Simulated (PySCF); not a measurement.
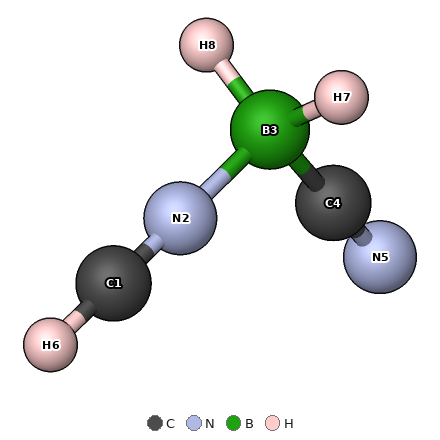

C₂H₃BN₂, SMILES C#[N+][BH2-]C#N. Vertical core-electron binding energies by ΔSCF (PBE0, pcX-2 on the ionised atom, pcseg-1 elsewhere, spin-free X2C; PySCF, at a PBE0-D3(BJ)/def2-SVP geometry (no frequency check)), gas phase, against the vacuum level. One atom of each kind was ionised; within a panel, areas follow the number of like atoms, each panel is scaled alone, Gaussians of 0.6 eV full width. Only the regions named are shown.

Question: Predict the N 1s and C 1s photoelectron lines.

Answer:
| level | atoms | binding energy (eV) |
| --- | --- | --- |
| N 1s | N2 | 408.4 |
| N 1s | N5 | 403.7 |
| C 1s | C1 | 294.2 |
| C 1s | C4 | 290.6 |

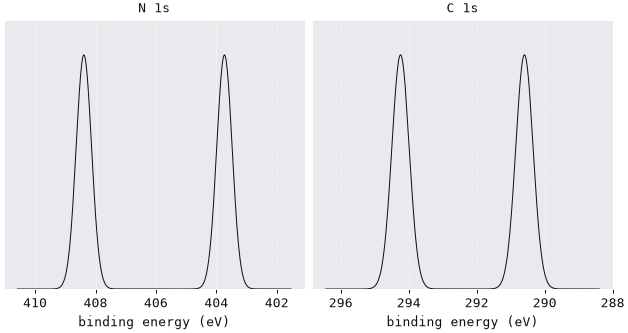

Timing: the PySCF run behind this (8 atoms in its input) took 17 s (wall time) on one thread of Arm Neoverse V2, with a peak memory of 0.43 GiB. The host was shared with other jobs.
